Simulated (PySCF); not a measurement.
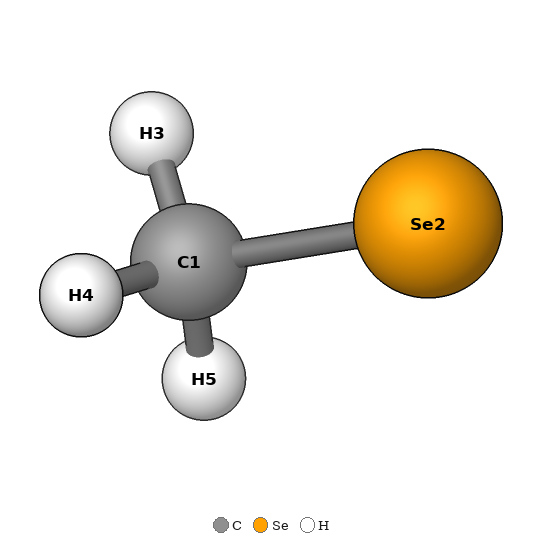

State: charge −1, singlet. The computed structure is the end point of a GFN2-xTB optimisation. No frequency run is at hand to confirm it as a minimum. Method: delta-SCF UKS SCAN, pcX-2 on the ionised atom, pcseg-1 elsewhere, spin-free X2C (PySCF 2.14.0).

Give the core-electron binding energies (to vacuum) of C1 1s.

| atom | level | binding energy (eV) |
| --- | --- | --- |
| C1 | 1s | 285.0 |

The geometry is semi-empirical. Around Se such bond lengths and angles can be off by a tenth of an ångström or more and by several degrees, and values that hang on the shape move with them.

The PySCF run behind this (5 atoms in its input) took 1.4 s on one thread (processor not recorded).
